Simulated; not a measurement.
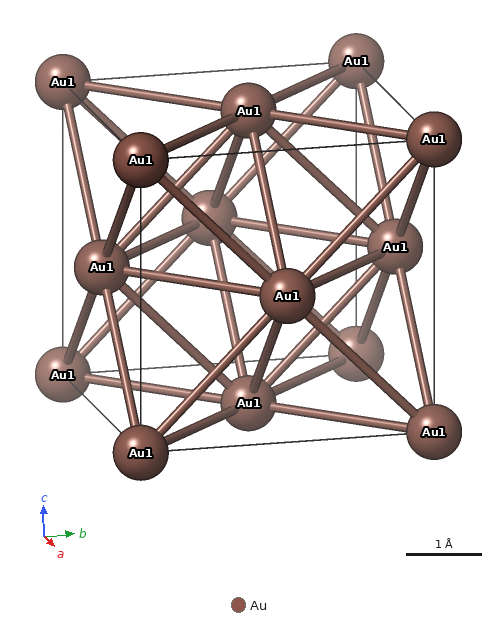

Figure 1. The structure as given in the input (ball-and-stick view of the cell 4 times as large as that of the calculation, set on its symmetry axes, seen slightly off an axis; atoms are numbered from 1 in the order of the input).

**Run report: Au, single-point calculation**

Au (Fm-3m, 1 atom in the cell), computed with DFT, PBEsol, dispersion d4, plane waves, PAW, no spin polarisation.

Figures and captions count atoms from 1; the log counts them from 0 in places.

**The input**
```yaml
crystal:
  lattice:
    - [2.88765147, 0.0, 0.0]
    - [-1.443825735, 2.5007795303, 0.0]
    - [1.443825735, 0.8335931768, 2.3577575522]
  atoms:
    - { symbol: Au, position: [0.0, 0.0, 0.0] }
basis:
  ecutwfc: 420
kpoints:
  mp_grid: { grid: [12, 12, 15] }
hamiltonian:
  xc: pbesol
  dispersion: d4
scf:
  occupations: { method: cold, width: 0.3 }
output:
  forces: true
  eigenvalues: true
  stress: true
```

Run on 8 threads of Intel Xeon (Sapphire Rapids), 64 GiB of memory available, shared host.

Launched with:
```bash
dft run input.yaml --threads 8 --pin off --max-ram 14336MiB --backend cpu --events-out ev --progress --plain --runs-dir out
```

**What the program printed**
```
Warning: crystal.symmetry: narrowed to the stabiliser of the k-point mesh — unitary ops 48 → 4; excluded 44 operations that carry a point of the 12×12×15 mesh (shift [0, 0, 0]) off the mesh (the run samples exactly the mesh kpoints.mp_grid names, as under crystal.symmetry.detect: false, and its converged state has the mesh's symmetry, not the crystal's; ε∞, the Born charges and the force constants of a linear response (`dielectric:` by the response, `phonons.method: dfpt`) are averaged over those of the crystal's operations that the state keeps within a tolerance, where `mesh_tensors`, `unaveraged_element` or `gamma_mean_max_change_ev_ang2` stands beside them; a row that `dielectric.field_direction` solves alone is averaged likewise, with nothing beside; a Γ-centred mesh of equal divisions is mapped onto itself by every operation and keeps the whole group, as does a half-shifted one under kpoints.further_shifts: images)
Engine: dft, x86_64-unknown-linux-gnu
Pseudopotentials: kind: paw
Pseudopotential: Au, paw, valence charge 19, recommended cutoff 420 eV (normal), Au.paw
Functional definition: PBEsol
  exchange = pbesol_x
  correlation = pbesol_c
Crystal: 1 atoms, lattice volume = 17.026 Å³
Basis set: ecut = 420 eV, 331 PW (Γ), exchange–correlation on 40×40×40 points (8 copies of the dense FFT grid, shifted against one another)
Bands: 14, of which v1, the nominal top of the filled ones, is band 10 counted from 1 (9 counted from 0)
Symmetry: 4 space group operations
k-points: 589 of 2160
Non-local potential: Au, projectors of the file, l = 0: 3, l = 1: 2, l = 2: 2, l = 3: 1
PAW form: soft (Blöchl's): semilocal exchange-correlation on the pseudo side does not see the compensation charge
PAW frozen core: Au, regenerated for the run's functional, and the local potential with it (the file was generated under x = pbe(κ = 0.804, μ = 0.2195149727645171), c = pbe(β = 0.06672455060314922))
PAW one-centre angular grid: Au, 590 points (default); XC on 64 Gauss nodes
Initial density: superposition of atomic densities (neutral atoms: chi_scale 0, normalization atom), corrected by the library's trained network
Initial wavefunctions: pseudopotential atomic-orbital guess
Functional: x = pbesol(κ = 0.804, μ = 0.12345679012345678), c = pbesol(β = 0.046)
SCF iter   1: F=—  HF=-13007.493270 eV  |F-HF|=—  |Δ(HF+E_count)|=         —  Δρ=6.29e-3  dr2=6.25e-3  ethr=1.77e-3  ⟨swp⟩=4.1  Hψ=38691  notcnv=0
preconditioner: auto → none  [metal: Δε(μ)=0.007 eV  Ē_g=15.974 eV  σ=0.300 eV  W_gap=0.02  n_scr=8 (ndim 8)  ℏωp=29.8 eV  f_vac=0.000  D(μ)=0.38/eV (n_scr^D=0)  sad-step TF]
SCF iter   2: F=—  HF=-13007.491837 eV  |F-HF|=—  |Δ(HF+E_count)|=   1.43e-3  S|Δr|=    0.00e0  Δρ=2.75e-3  dr2=1.11e-3  ethr=3.29e-5  ⟨swp⟩=1.0  Hψ=12964  notcnv=0
SCF iter   3: F=—  HF=-13007.491527 eV  |F-HF|=—  |Δ(HF+E_count)|=   3.10e-4  S|Δr|=    0.00e0  Δρ=4.06e-4  dr2=1.06e-5  ethr=5.85e-6  ⟨swp⟩=2.1  Hψ=10945  notcnv=0
SCF iter   4: F=—  HF=-13007.491532 eV  |F-HF|=—  |Δ(HF+E_count)|=   5.40e-6  S|Δr|=    0.00e0  Δρ=4.60e-5  dr2=1.74e-7  ethr=5.60e-8  ⟨swp⟩=2.5  Hψ=12661  notcnv=0
SCF iter   5: F=-13007.491533 eV  HF=-13007.491533 eV  |F-HF|=3.93e-10  |Δ(HF+E_count)|=   1.24e-7  S|Δr|=    0.00e0  Δρ=4.15e-6  dr2=1.41e-9  ethr=5.26e-10  ⟨swp⟩=5.6  Hψ=38200  notcnv=0
SCF 1 converged in 5 iterations: F = -13007.491533 eV  dr2 = 1.41e-9
  greatest PAW one-centre occupation: 1.001 electrons in one spin orbital (limit 2), on the Au atom at site 0 (counted from 0), in its partial waves of l = 0
SCF converged after 5 iterations
Stability not checked: this state was not tested for a lower state beside it, because cold or Methfessel-Paxton smearing, or corrected tetrahedra, fill the levels in a way that the test cannot read (fill_not_monotonic; see scf.lower_state_search)
Free energy (F): -13007.491533 eV
Harris-Foulkes:  -13007.491533 eV  (|F-HF|=3.93e-10)
Internal energy: -13007.490351 eV  (E = F + TS)
E sigma→0 (E₀):  -13007.491139 eV
Entropy (-TS):   -0.001181 eV (-1.181 meV/atom)
Fermi energy:    20.478831 eV
--- Per-component energies (eV) ---
  E_band       = -209.933963
  E_kinetic    = 604.648552
  E_local      = -1704.599664  (includes V_loc(G=0)·N_el)
  E_nonlocal   = 77.638889
  E_hartree    = 725.293325
  E_xc         = -226.607565
  E_vxc        = -274.642657  (∫ρ·V_xc dr)
  E_paw        = -9565.709424  (= ΣΔE_a)
  E_vpaw       = -363.566061  (= ΣTr[D̂ρ^β])
  E_aug_tail   = 0.001432  (compensation charges beyond the density's cutoff)
  E_ewald      = -2918.068681
  E_disp       = -0.396695  (pairwise vdW)
  E_core_change = 0.309479  (= ΣΔE_core)
  E_smearing   = -0.001181  (= −TS)
  E_closure    = 0.000000  (closes the sum)
  Σ components = -13007.491533   (vs F -13007.491533, Δ=0.00e0)
--- Forces (eV/Å), atoms counted from 1 ---
  atom   1  Au     0.00000000     0.00000000     0.00000000
  max |Σ_I F_I| component: 6.16e-33 eV/Å
--- Stress (GPa, compression-positive) ---
       -3.157009      -0.084298      -0.177431
       -0.084298      -3.059670      -0.102440
       -0.177431      -0.102440      -4.282194
  P = ⅓ Tr σ = -3.4996 GPa (-34.996 kbar)
--- Band table (eV; the first three rows and the last of 589) ---
  k-point 0: bands = ["-85.0183", "-36.3202", "-36.3153", "-36.3147", "10.5317", "15.7867", "15.7886", "15.7896", "17.3263", "17.3269", "34.8879", "38.8902", "38.8908", "38.8923"]
  k-point 1: bands = ["-85.0178", "-36.3298", "-36.3169", "-36.3161", "10.6874", "15.7353", "15.8424", "15.8434", "17.3019", "17.3024", "35.0702", "37.9238", "39.0756", "39.0762"]
  k-point 2: bands = ["-85.0163", "-36.3569", "-36.3210", "-36.3202", "11.1358", "15.6156", "15.9726", "15.9735", "17.2639", "17.2643", "35.3303", "36.1717", "39.5847", "39.5853"]
  k-point 588: bands = ["-85.0064", "-36.5357", "-36.3542", "-36.3489", "13.1524", "15.7340", "15.7756", "18.2792", "18.5411", "19.6707", "23.5838", "34.3821", "37.4044", "37.4579"]
```

**Results in brief**

```tsv
quantity	value
outcome	converged
space group (tolerance 0.01 Å)	Fm-3m (225)
electrons treated	19
free energy	−13007.4915 eV
Fermi energy	20.479 eV
gap on the k-point mesh	none (metallic)
pressure	−3.50 GPa
largest force (length of the vector)	under 0.001 eV/Å
wall time	0.94 s (CPU time 4.2 s)
peak memory	0.54 GiB
```

**Notes**

Settings chosen away from the usual ones: hamiltonian.dispersion set to d4; scf.occupations.method set to cold (from gaussian); scf.occupations.width set to 0.3 (from 0.1). These settings are looser than, or depart from, a standard set-up, so the numbers are not reference values for this system. The program warns: the k-point mesh lowers the symmetry that the run can use. Spin–orbit coupling is left out, which matters for Au.
